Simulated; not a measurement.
**Geometry relaxation of ThOs$_{2}$Si$_{2}$ (part 1 of 2)**

- system: ThOs$_{2}$Si$_{2}$ (I4/mmm, 5 atoms in the cell)
- method: DFT PBEsol, scalar-relativistic, plane waves, PAW, no spin polarisation

It belongs to a series of runs on one base structure; here: volume 17.029 Å³/atom. Figures and captions count atoms from 1; the log counts them from 0 in places.

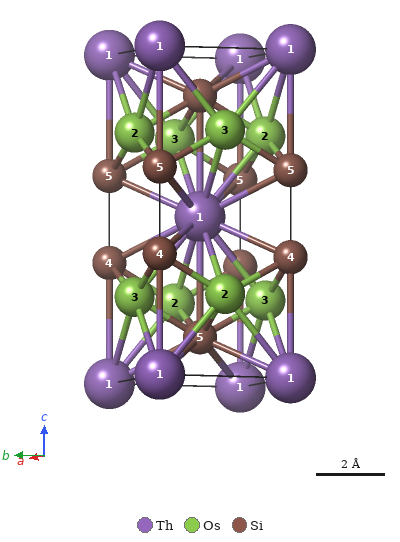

Fig. 1: The starting structure (ball-and-stick view of the cell 2 times as large as that of the calculation, set on its symmetry axes, seen at an oblique angle; atoms are numbered from 1 in the order of the input).

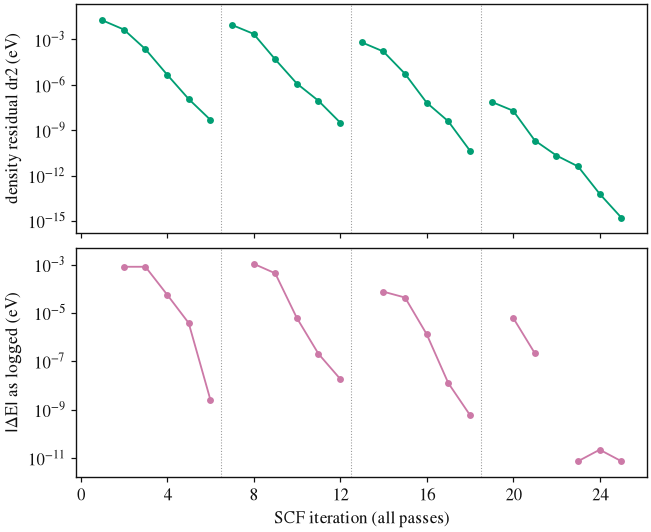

Fig. 2: Convergence of the self-consistent field: density residual dr2 and size of the energy change against the SCF iteration. The dotted lines part the SCF passes of the relaxation: geometry steps, rejected trials and re-solves on a re-selected basis. The passes take 6, 6, 6 and 7 iterations.

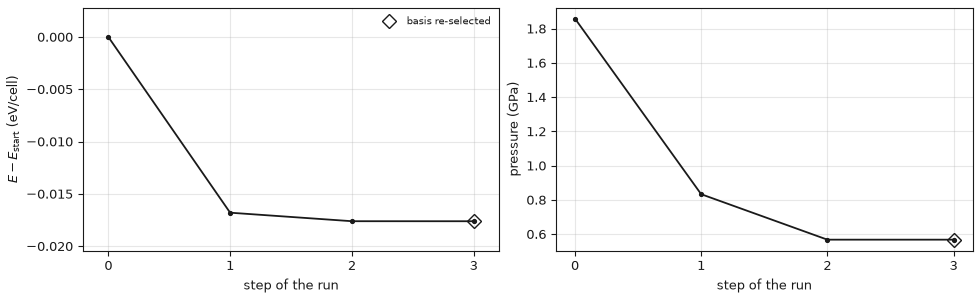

Fig. 3: Progress of the relaxation, step by step (the first geometry is step 0 here and step 1 in the log).

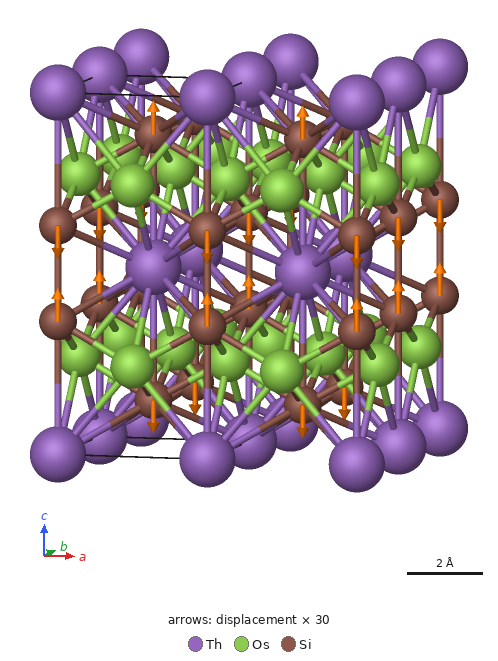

Fig. 4: The starting structure with the displacements (without the part carried along by the change of the cell) as orange arrows, magnified 30 times (ball-and-stick view of the cell 2 times as large as that of the calculation, set on its symmetry axes, repeated 2 × 2 × 1, seen slightly off an axis). The largest moves relative to the cell, 0.031 Å, are those of Si4 and Si5. Os and Th stay in place. The drawn cell changes at constant volume: a = b 4.169 → 4.178 Å (+0.2 %), c 9.796 → 9.756 Å (−0.4 %). Distances before and after: Si4–Si5 2.594 → 2.523 Å, Os2–Si4 2.382 → 2.398 Å, Th1–Si4 3.601 → 3.617 Å, Th1–Os2 3.216 → 3.211 Å. The space group stays I4/mmm (No. 139). Over 2 geometry steps the energy falls by 17.6 meV per cell of the calculation. Largest force component: 0.52 eV/Å at the start, 0.0026 eV/Å at the end. The pressure goes from 1.86 to 0.57 GPa. A last SCF at the same geometry on a re-selected plane-wave basis shifts the energy by next to nothing (0.0 meV per cell of the calculation). (Atoms are counted from 1 in the order of the input.)

The input and output of the run follow.

Input:
```yaml
crystal:
  lattice:
    - [-2.0846296171, 2.0846296171, 4.898120176]
    - [2.0846296171, -2.0846296171, 4.898120176]
    - [2.0846296171, 2.0846296171, -4.898120176]
  atoms:
    - { symbol: Th, position: [0.0, 0.0, 0.0] }
    - { symbol: Os, position: [0.75, 0.25, 0.5] }
    - { symbol: Os, position: [0.25, 0.75, 0.5] }
    - { symbol: Si, position: [0.3675884783, 0.3675884783, 0.0] }
    - { symbol: Si, position: [0.6324115217, 0.6324115217, 0.0] }
basis:
  ecutwfc: 420
  ecutrho_ratio: 4
kpoints:
  mp_grid: { grid: [6, 6, 6] }
hamiltonian:
  xc: pbesol
scf:
  occupations: { method: gaussian, width: 0.05 }
output:
  forces: true
  stress: true
  eigenvalues: true
relax:
  f_tol: 0.04
  max_steps: 40
  cell: { stress_tol: 0.4, fix: [volume] }
```

Launch command:
```bash
dft run input.yaml --threads 8 --pin off --max-ram 12288MiB --backend cpu --events-out ev --progress --plain --runs-dir out
```

Log:
```
Engine: dft, aarch64-unknown-linux-gnu
Pseudopotentials: kind: paw
Pseudopotential: Th, paw, valence charge 12, recommended cutoff 420 eV (normal), Th.paw
Pseudopotential: Os, paw, valence charge 16, recommended cutoff 420 eV (normal), Os.paw
Pseudopotential: Si, paw, valence charge 4, recommended cutoff 420 eV (normal), Si.paw
Functional definition: PBEsol
  exchange = pbesol_x
  correlation = pbesol_c
Crystal: 5 atoms, lattice volume = 85.143 Å³
Basis set: ecut = 420 eV, 1661 PW (Γ), exchange–correlation on 80×80×80 points (8 copies of the dense FFT grid, shifted against one another)
Bands: 32, of which v1, the nominal top of the filled ones, is band 26 counted from 1 (25 counted from 0)
Symmetry: 16 space group operations
Space group: I4/mmm (ITA 139), of the structure as read, at distance tolerance 4.4e-5 Å
k-points: 30 of 216
Non-local potential: Th, projectors of the file, l = 0: 3, l = 1: 2, l = 2: 2, l = 3: 3
Non-local potential: Os, projectors of the file, l = 0: 3, l = 1: 2, l = 2: 2, l = 3: 1
Non-local potential: Si, projectors of the file, l = 0: 2, l = 1: 2, l = 2: 2
PAW form: soft (Blöchl's): semilocal exchange-correlation on the pseudo side does not see the compensation charge
PAW frozen core: Th, regenerated for the run's functional, and the local potential with it (the file was generated under x = pbe(κ = 0.804, μ = 0.2195149727645171), c = pbe(β = 0.06672455060314922))
PAW frozen core: Os, regenerated for the run's functional, and the local potential with it (the file was generated under x = pbe(κ = 0.804, μ = 0.2195149727645171), c = pbe(β = 0.06672455060314922))
PAW frozen core: Si, regenerated for the run's functional, and the local potential with it (the file was generated under x = pbe(κ = 0.804, μ = 0.2195149727645171), c = pbe(β = 0.06672455060314922))
PAW one-centre angular grid: Th, 590 points (default); XC on 64 Gauss nodes
PAW one-centre angular grid: Os, 590 points (default); XC on 64 Gauss nodes
PAW one-centre angular grid: Si, 110 points (default); XC on 64 Gauss nodes
Initial density: superposition of atomic densities (neutral atoms: chi_scale 0, normalization atom), corrected by the library's trained network
Initial wavefunctions: pseudopotential atomic-orbital guess
Functional: x = pbesol(κ = 0.804, μ = 0.12345679012345678), c = pbesol(β = 0.046)
SCF iter   1: F=—  HF=-36805.099144 eV  |F-HF|=—  |Δ(HF+E_count)|=         —  Δρ=3.84e-3  dr2=1.85e-2  ethr=1.77e-3  ⟨swp⟩=5.4  Hψ=3647  notcnv=0  defer=4
preconditioner: auto → Kerker (q_TF=auto, 2.513 Å⁻¹)  [metal: Δε(μ)=0.014 eV  Ē_g=8.137 eV  σ=0.050 eV  W_gap=0.16  n_scr=30 (ndim 8)  ℏωp=23.5 eV  f_vac=0.000  D(μ)=5.78/eV (n_scr^D=68)]
SCF iter   2: F=—  HF=-36805.098333 eV  |F-HF|=—  |Δ(HF+E_count)|=   8.11e-4  Δρ=2.00e-3  dr2=4.50e-3  ethr=3.56e-5  ⟨swp⟩=2.2  Hψ=1573  notcnv=0  defer=5
SCF iter   3: F=—  HF=-36805.097522 eV  |F-HF|=—  |Δ(HF+E_count)|=   8.11e-4  Δρ=3.69e-4  dr2=2.26e-4  ethr=8.65e-6  ⟨swp⟩=2.0  Hψ=1308  notcnv=0  defer=5
SCF iter   4: F=—  HF=-36805.097465 eV  |F-HF|=—  |Δ(HF+E_count)|=   5.75e-5  Δρ=7.48e-5  dr2=4.75e-6  ethr=4.35e-7  ⟨swp⟩=2.0  Hψ=1323  notcnv=0  defer=5
SCF iter   5: F=—  HF=-36805.097461 eV  |F-HF|=—  |Δ(HF+E_count)|=   3.81e-6  Δρ=1.31e-5  dr2=1.15e-7  ethr=9.14e-9  ⟨swp⟩=2.0  Hψ=1351  notcnv=0  defer=5
SCF iter   6: F=-36805.097461 eV  HF=-36805.097461 eV  |F-HF|=1.14e-9  |Δ(HF+E_count)|=   2.60e-9  Δρ=2.46e-6  dr2=4.89e-9  ethr=1.92e-10  ⟨swp⟩=8.9  Hψ=3978  notcnv=0
SCF 1 converged in 6 iterations: F = -36805.097461 eV  dr2 = 4.89e-9
  greatest PAW one-centre occupation: 1.000 electrons in one spin orbital (limit 2), on the Os atom at site 2 (counted from 0), in its partial waves of l = 0
relax step   1: F+E_penalty+E_count = -36805.09746092 eV  Δ(F+E_penalty+E_count) = +0.000e0 eV  max|allowed force component| = 5.206e-1 eV/Å  Δτ_max = 0.0000 Å  P = +1.859 GPa  Ω = 85.143 Å³  fix = [volume]  reactions: volume +1.859 GPa  (6 SCF iters, dr2 threshold 1.00e-7 eV, accepted)
Basis set: ecut = 420 eV, 1653 PW (Γ), exchange–correlation on 80×80×80 points (8 copies of the dense FFT grid, shifted against one another)
Initial density: handed on by an earlier stage of this run
Initial wavefunctions: those handed on with the density
iter 1 solved again at ethr=1.76e-5 eV; its pass at ethr=3.10e-3 eV (dr2=9.13e-3 eV) is discarded
SCF iter   1: F=—  HF=-36805.115778 eV  |F-HF|=—  |Δ(HF+E_count)|=         —  Δρ=1.93e-3  dr2=9.03e-3  ethr=1.76e-5  ⟨swp⟩=2.0  Hψ=4650  notcnv=0
preconditioner: auto → Kerker (q_TF=auto, 2.513 Å⁻¹)  [metal: Δε(μ)=0.010 eV  Ē_g=8.107 eV  σ=0.050 eV  W_gap=0.12  n_scr=30 (ndim 8)  ℏωp=23.5 eV  f_vac=0.000  D(μ)=6.06/eV (n_scr^D=76)]
SCF iter   2: F=—  HF=-36805.114699 eV  |F-HF|=—  |Δ(HF+E_count)|=   1.08e-3  Δρ=9.63e-4  dr2=2.32e-3  ethr=1.74e-5  ⟨swp⟩=1.0  Hψ=960  notcnv=0
SCF iter   3: F=—  HF=-36805.114264 eV  |F-HF|=—  |Δ(HF+E_count)|=   4.35e-4  Δρ=1.60e-4  dr2=4.79e-5  ethr=4.46e-6  ⟨swp⟩=2.0  Hψ=1292  notcnv=0
SCF iter   4: F=—  HF=-36805.114258 eV  |F-HF|=—  |Δ(HF+E_count)|=   6.17e-6  Δρ=2.78e-5  dr2=1.21e-6  ethr=9.22e-8  ⟨swp⟩=2.0  Hψ=1373  notcnv=0
iter 5 did not close the SCF: its close was put off for the readings that it lacked (scf_convergence_deferred on its scf_iter line)
SCF iter   5: F=-36805.114257 eV  HF=-36805.114258 eV  |F-HF|=6.32e-8  |Δ(HF+E_count)|=   2.02e-7  Δρ=9.00e-6  dr2=8.78e-8  ethr=2.33e-9  ⟨swp⟩=2.0  Hψ=1328  notcnv=0
SCF iter   6: F=-36805.114257 eV  HF=-36805.114257 eV  |F-HF|=2.37e-9  |Δ(HF+E_count)|=   1.87e-8  Δρ=1.48e-6  dr2=3.23e-9  ethr=1.69e-10  ⟨swp⟩=3.6  Hψ=3583  notcnv=0
SCF 2 converged in 6 iterations: F = -36805.114257 eV  dr2 = 3.23e-9
relax step   2: F+E_penalty+E_count = -36805.11425748 eV  Δ(F+E_penalty+E_count) = -1.680e-2 eV  max|allowed force component| = 1.123e-1 eV/Å  Δτ_max = 0.0243 Å  P = +0.833 GPa  Ω = 85.143 Å³  energy of the carried Pulay correction = +7.956e-18 eV  fix = [volume]  reactions: volume +0.833 GPa  (6 SCF iters, dr2 threshold 5.00e-7 eV, accepted)
iter 1 solved again at ethr=1.23e-6 eV; its pass at ethr=3.10e-3 eV (dr2=6.38e-4 eV) is discarded
```

Run time: the PBEsol fixed-volume relaxation behind this (5 atoms in its input) needed 3.3 s of wall time on 8 threads of Arm Neoverse V2, with a peak memory of 0.57 GiB. The host was shared, so the time is rough. The program was a development build.
